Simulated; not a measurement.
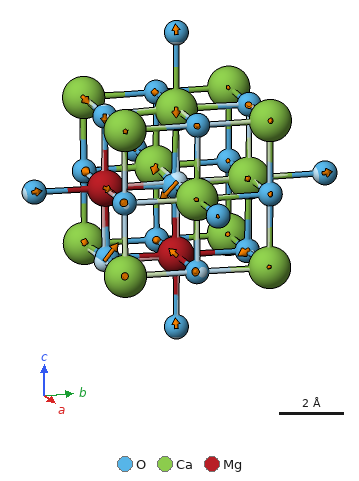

A relaxation of a crystal of O₃₂Ca₃₀Mg₂ (a generated structure, set up in P1). The starting structure is drawn faded, the final one solid; orange arrows show the displacements, magnified 5 times.

A ball-and-stick model of the atoms within 5.0 Å of the atom that moves most (axes of the cell of the calculation (origin shifted)), seen slightly off an axis.

Computed with an electronic-structure code, DFT, PBEsol, PAW, plane waves. (plane-wave cutoff 420 eV; k-point mesh 1 × 1 × 1; mesh shifted by (0.25, 0.25, 0.25); no spin polarisation; cell relaxed at fixed shape; force threshold 0.03 eV/Å; at most 80 steps)

**Describe the change and its energy.**

The largest move relative to the cell is that of an O atom, 0.17 Å along [−1 −3 −3]. Largest moves by element: O 0.17 Å, Ca 0.08 Å, Mg 0.08 Å. Cell: a = b = c 9.469 → 9.478 Å (+0.1 %). Volume +0.3 %. Among the contacts that change: Mg–O 2.413 → 2.234 Å, Mg–O 2.387 → 2.235 Å, Ca–O 2.347 → 2.482 Å, Ca–Ca 3.395 → 3.292 Å. Bond angles that change, for instance: Ca–O–Ca 91.2° → 86.5°, Ca–O–Ca 179.2° → 174.7°, Ca–O–Ca 92.4° → 88.1°. The space group (tolerance 0.01 Å) goes from P1 (No. 1) to Cmmm (No. 65). Over 5 geometry steps the energy falls by 0.696 eV per cell of the calculation. The largest force component goes from 0.72 to 0.013 eV/Å. The pressure goes from 0.69 to 0.03 GPa. Cost: 71 s on 7 threads of Arm Neoverse-V2, peak memory 1.8 GiB.
